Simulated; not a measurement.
# Al3Pd2: a trial structure relaxed, part 3 of 3

The task: take a trial cell of Al3Pd2 to zero force and stress.

DFT PBE, scalar-relativistic, plane waves, PAW. The steps go on from the part before.

## 4. Spin check on a coarse mesh

The input, input.yaml:

```yaml
crystal:
  lattice:
    - [5.8425552496, 0.0, 0.0]
    - [0.0, 5.8425552496, 0.0]
    - [0.0, 0.0, 5.8425552496]
  atoms:
    - { symbol: Al, position: [0.0, 0.5, 0.5] }
    - { symbol: Al, position: [0.0, 0.5, 0.0] }
    - { symbol: Al, position: [0.5, 0.0, 0.5] }
    - { symbol: Al, position: [0.0, 0.0, 0.5] }
    - { symbol: Al, position: [0.5, 0.0, 0.0] }
    - { symbol: Al, position: [0.5, 0.5, 0.0] }
    - { symbol: Pd, position: [0.25, 0.25, 0.25], spin: 1.0 }
    - { symbol: Pd, position: [0.25, 0.75, 0.75], spin: 1.0 }
    - { symbol: Pd, position: [0.75, 0.75, 0.25], spin: 1.0 }
    - { symbol: Pd, position: [0.75, 0.25, 0.75], spin: 1.0 }
basis:
  ecutwfc: 420
kpoints:
  mp_grid: { grid: [4, 4, 4] }
hamiltonian:
  xc: pbe
scf:
  occupations: { method: gaussian, width: 0.1 }
  lower_state_search: "off"
output:
  forces: true
  stress: true
  eigenvalues: true
  populations: true
magnetization:
  spin_polarized: true
```

Command:

```sh
> dft run input.yaml --threads 1 --pin off --max-ram 2560MiB --backend cpu --events-out ev --progress --plain --runs-dir out
```

The log of the run, shortened:

```text
[...]
SCF converged after 14 iterations
Magnetization: 0.0000 μB (45.0000 up, 45.0000 down)
Absolute magnetization: 0.0000 μB (∫|ρ↑−ρ↓|, with the PAW one-centre terms)
Spin contamination: 0.0000 ħ² per cell (⟨S²⟩ above its minimum at these occupations)
[...]
Free energy (F): -31119.790322 eV
[...]
E sigma→0 (E₀):  -31119.775530 eV
Entropy (-TS):   -0.029585 eV (-2.959 meV/atom)
Fermi energy:    8.862478 eV
[...]
--- Löwdin populations: 10 sites ---
  site symbol       q [e]    m [muB]
     0     Al      3.2751     0.0000
     1     Al      3.2751     0.0000
     2     Al      3.2751     0.0000
     3     Al      3.2751     0.0000
     4     Al      3.2751     0.0000
     5     Al      3.2751     0.0000
     6     Pd     17.4075    -0.0000
     7     Pd     17.4075    -0.0000
     8     Pd     17.4075    -0.0000
     9     Pd     17.4075    -0.0000
  spilling = 0.007994 (of n_electrons = 90.000000)
```

Wall time 45 s (1 thread of Intel Xeon at 2.50GHz (Skylake/Cascade Lake), shared host); peak memory 0.54 GiB.

Site by site:

```tsv
atom	Löwdin electrons
Al1	3.28
Al2	3.28
Al3	3.28
Al4	3.28
Al5	3.28
Al6	3.28
Pd7	17.41
Pd8	17.41
Pd9	17.41
Pd10	17.41
```

The Löwdin counts miss 0.72 of the 90 electrons, which the atomic orbitals do not span, so they are no charges.

The same cell is solved with trial moments on Pd. The largest site moment that stays is 0.00 μB and the cell's total 0.00 μB. The workflow keeps spin only above 0.25 μB on a site, so the next run goes without spin.

## 5. Final relaxation

The end of the coarse run is made exact in the group found at a tolerance of 0.06 Å and reduced to its primitive cell.

The input, input.yaml:

```yaml
crystal:
  lattice:
    - [5.8425552496, 0.0, 0.0]
    - [0.0, 5.8425552496, 0.0]
    - [0.0, 0.0, 5.8425552496]
  atoms:
    - { symbol: Al, position: [0.0, 0.5, 0.5] }
    - { symbol: Al, position: [0.0, 0.5, 0.0] }
    - { symbol: Al, position: [0.5, 0.0, 0.5] }
    - { symbol: Al, position: [0.0, 0.0, 0.5] }
    - { symbol: Al, position: [0.5, 0.0, 0.0] }
    - { symbol: Al, position: [0.5, 0.5, 0.0] }
    - { symbol: Pd, position: [0.25, 0.25, 0.25] }
    - { symbol: Pd, position: [0.25, 0.75, 0.75] }
    - { symbol: Pd, position: [0.75, 0.75, 0.25] }
    - { symbol: Pd, position: [0.75, 0.25, 0.75] }
basis:
  ecutwfc: 420
kpoints:
  mp_grid: { grid: [6, 6, 6] }
hamiltonian:
  xc: pbe
scf:
  occupations: { method: gaussian, width: 0.1 }
output:
  forces: true
  stress: true
  eigenvalues: true
  write_density: true
  write_potential: true
  elf: true
  volumetric_format: npy
relax:
  adjacent_minimum: "off"
  f_tol: 0.01
  max_steps: 80
  cell: { stress_tol: 0.05 }
```

Command:

```sh
> dft run input.yaml --threads 1 --pin off --max-ram 2560MiB --backend cpu --events-out ev --progress --plain --runs-dir out
```

The log of the run, shortened:

```text
Warning: RAYON_NUM_THREADS=1 ignored (pool sized by the plan → 1); use --threads N
[...]
[... 4 set-up lines as earlier in the session ...]
[...]
Crystal: 10 atoms, lattice volume = 199.438 Å³
[...]
    - [5.8425552496, 0.0, 0.0]
    - [0.0, 5.8425552496, 0.0]
    - [0.0, 0.0, 5.8425552496]
  atoms:
    - { symbol: Al, position: [0.0, 0.5, 0.5] }
    - { symbol: Al, position: [0.0, 0.5, 0.0] }
    - { symbol: Al, position: [0.5, 0.0, 0.5] }
    - { symbol: Al, position: [0.0, 0.0, 0.5] }
    - { symbol: Al, position: [0.5, 0.0, 0.0] }
    - { symbol: Al, position: [0.5, 0.5, 0.0] }
    - { symbol: Pd, position: [0.25, 0.25, 0.25] }
    - { symbol: Pd, position: [0.25, 0.75, 0.75] }
    - { symbol: Pd, position: [0.75, 0.75, 0.25] }
    - { symbol: Pd, position: [0.75, 0.25, 0.75] }
```

Run time: 60 s. Hardware: 1 thread of Intel Xeon at 2.50GHz (Skylake/Cascade Lake), shared host; peak memory 0.51 GiB.

Relaxation path:

```csv
step,E - E(step 1) (eV/cell),largest force component (eV/Å),pressure (GPa),volume (Å³)
1,0.0000,0.0000,0.00,199.44
2,0.0000,0.0000,0.00,199.44
```

Step 1 is the start. Step 2 repeats the geometry before it on a plane-wave basis chosen anew for that cell, so its energy need not be comparable with the rows above.

|  | before | after | change |
| --- | --- | --- | --- |
| a (Å) | 5.843 | 5.843 | 0.0 % |
| b (Å) | 5.843 | 5.843 | 0.0 % |
| c (Å) | 5.843 | 5.843 | 0.0 % |
| volume (Å³/atom) | 19.94 | 19.94 | 0.0 % |
| shortest distance (Å) | 2.530 | 2.530 | 0.0 % |
| space group (0.01 Å) | Pn-3m | Pn-3m | same |

Forces and stress were held to the start's 48 operations: a distortion of lower symmetry was not tested.

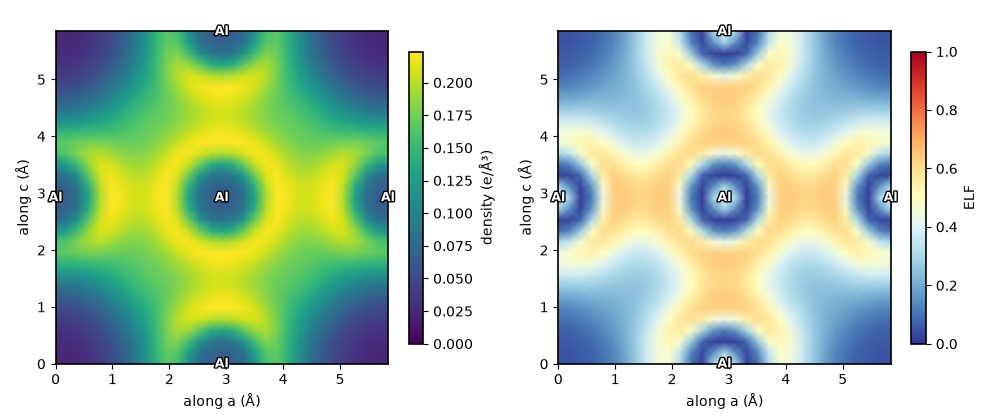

Density (left) and ELF (right) in a lattice plane of the grid's cell (edges 5.84 and 5.84 Å, at 0.000 of the third edge), which holds Al. Only atoms in the plane are labelled. Both are smooth fields of the valence electrons: close to the nuclei they are not physical.

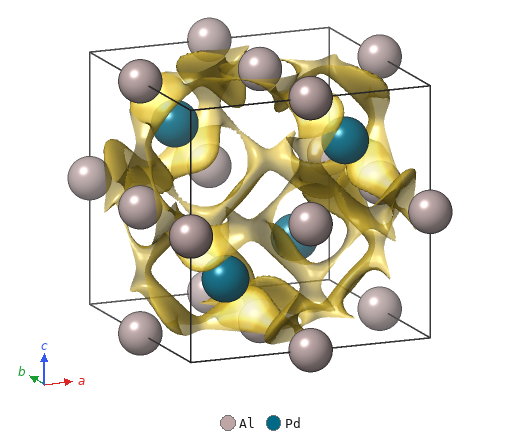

Surface of ELF = 0.60, drawn in one cell.

The highest ELF values outside the cores: 0.66 on the Al–Pd line, 0.9 Å from Al.

## 6. Changing settings: pseudopotentials.kind nc, pseudopotentials.accuracy standard, ecutwfc left out

input.yaml: that of step 5 with these lines changed.

```diff
@@ -16,4 +16,2 @@
     - { symbol: Pd, position: [0.75, 0.25, 0.75] }
-basis:
-  ecutwfc: 420
 kpoints:
@@ -22,2 +20,3 @@
   xc: pbe
+  pseudopotentials: { kind: nc, accuracy: standard }
 scf:
@@ -26,12 +25,3 @@
   forces: true
+  eigenvalues: true
   stress: true
-  eigenvalues: true
-  write_density: true
-  write_potential: true
-  elf: true
-  volumetric_format: npy
-relax:
-  adjacent_minimum: "off"
-  f_tol: 0.01
-  max_steps: 80
-  cell: { stress_tol: 0.05 }
```

Command:

```sh
> dft run input.yaml --threads 1 --pin off --max-ram 2560MiB --backend cpu --events-out ev --progress --plain --runs-dir out
```

The log of the run, shortened:

```text
Warning: RAYON_NUM_THREADS=1 ignored (pool sized by the plan → 1); use --threads N
[...]
Pseudopotentials: kind: nc
Pseudopotential: Al, nc, valence charge 3, recommended cutoff 544.227725 eV (normal), Al.nc.paw (PseudoDojo's, or run here from an input of PseudoDojo's; its table is named by hamiltonian.pseudopotentials.accuracy)
[...]
  atom   5  Al    -0.00000000     0.00000000    -0.00000000
  atom   6  Al     0.00000000     0.00000000     0.00000000
  atom   7  Pd     0.00000000    -0.00000000     0.00000000
  atom   8  Pd     0.00000000    -0.00000000     0.00000000
[...]
--- Stress (GPa, compression-positive) ---
       -0.065984       0.000000       0.000000
        0.000000      -0.065984       0.000000
        0.000000       0.000000      -0.065984
  P = ⅓ Tr σ = -0.0660 GPa (-0.660 kbar)
--- Band table (eV; the first three rows and the last of 20) ---
[...]
```

Run time: 2 min. Hardware: 1 thread of Intel Xeon at 2.50GHz (Skylake/Cascade Lake), shared host; peak memory 1 GiB.

```tsv
run	ending	energy change	pressure (GPa)	gap (eV)	force (eV/Å)	cycles	time
step 5	converged	-	0.0	0.00	0.00	-	60 s
variant	converged	not comparable	-0.1	0.00	0.00	9	2 min
```

Total energies don't compare across a change of potentials; pressure, gap, moments and forces, where computed, barely move.

## 7. Results

What follows sums up all 3 parts. Changes of volume or cell count from the first structure of part 1.

| quantity | value |
| --- | --- |
| symmetry at the end (tolerance 0.05 Å) | space group Pn-3m (No. 224) |
| conventional cell | a = 5.843 Å, b = 5.843 Å, c = 5.843 Å, α = 90.00°, β = 90.00°, γ = 90.00° |
| volume | 19.94 Å³/atom |
| energy over the elements | -0.34 eV/atom |
| gap on the mesh | none (metal) |

The space group Pn-3m (No. 224) is kept, and the volume per atom grows by 31.2 % from the first guess. A negative formation energy is needed for stability but isn't enough; other structures and compounds were not set against it here. No finished test with a distortion of lower symmetry is shown, so the end may be a saddle point. Other magnetic orders were not searched.
